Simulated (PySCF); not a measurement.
## Electronic structure of C$_{7}$H$_{13}$FSi$_{2}$ in real space

```xyz
23

C     4.0644    1.9783    0.0649
C     3.1421    1.2545   -0.2010
Si    1.7220    0.1307   -0.6086
C     2.2584   -1.6653   -0.2909
C     0.2787    0.6257    0.5360
C    -0.9595   -0.2470    0.3772
C    -2.1720    0.1732    1.2478
C    -3.3095    0.0064    0.2157
Si   -2.0399   -0.1450   -1.1948
F    -2.1117   -1.5041   -2.0759
H     4.8717    2.6128    0.2963
H     1.3569    0.3287   -2.0228
H     3.1710   -1.9000   -0.8307
H     2.4475   -1.8468    0.7640
H     1.4938   -2.3648   -0.6175
H     0.0098    1.6672    0.3465
H     0.6100    0.5822    1.5779
H    -0.6871   -1.2821    0.6052
H    -2.0758    1.2164    1.5476
H    -2.3000   -0.4284    2.1470
H    -4.0106    0.8369    0.2004
H    -3.8867   -0.9008    0.3875
H    -1.8782    0.8983   -2.1886
```

Geometry: GFN2-xTB.

Method: PySCF 2.14.0, PBE0/pcSseg-1, SCF density, gas phase, non-relativistic.

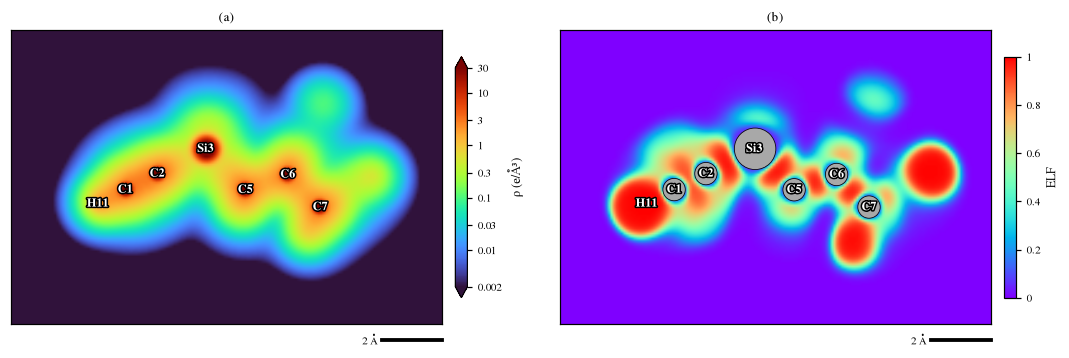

Figure 1. (a) total electron density; (b) electron localisation function on the plane of atoms C2, Si3 and C5. Grey discs cover the atomic cores in the ELF map.

Read the bonding off the picture.

Answer.
- Atoms in the plane: C, Si and H.
- C–C (1.20 Å): the density is about 2.8 e/Å³ at the midpoint; the ELF peaks at about 0.85 between the atoms; a multiple bond.
- C–Si (1.86 Å): ρ at the midpoint is about 0.91 e/Å³; the ELF peaks at about 0.95 between the atoms, as expected for localised, covalent bonding.
- C–H (1.05 Å): ρ is about 2.1 e/Å³ halfway; the ELF climbs to about 1 towards the hydrogen, as it does in any bond to H; an ordinary covalent bond to hydrogen.
- C–Si (1.91 Å): ρ at the midpoint is about 0.92 e/Å³; the ELF peaks at about 0.95 between the atoms, as expected for a shared electron pair.

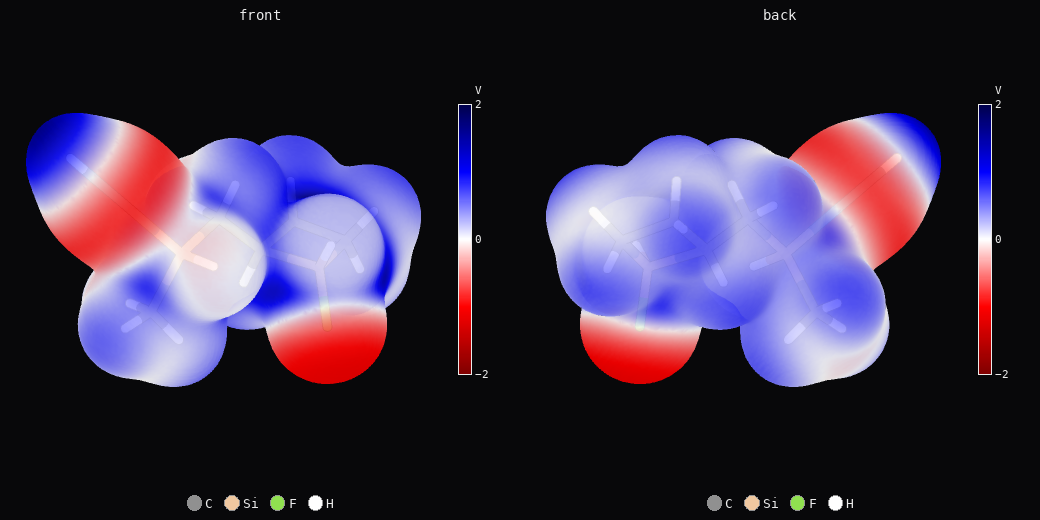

Figure 2. The molecular electrostatic potential painted on the density surface at 0.002 e/bohr³, seen from the front and from behind; the colour scale runs from red (negative) to blue (positive).

Where is the surface potential most negative and most positive?

Answer. The most negative region (about −1.1 V) lies over F10, the most positive (about +1.6 V) over Si9 and H11.

The PBE0/pcSseg-1 NMR shielding run behind this (23 atoms in its input) took 2.4 min (wall time) on one thread of Arm Neoverse N1, with a peak memory of 1.2 GiB. The host was shared with other jobs.
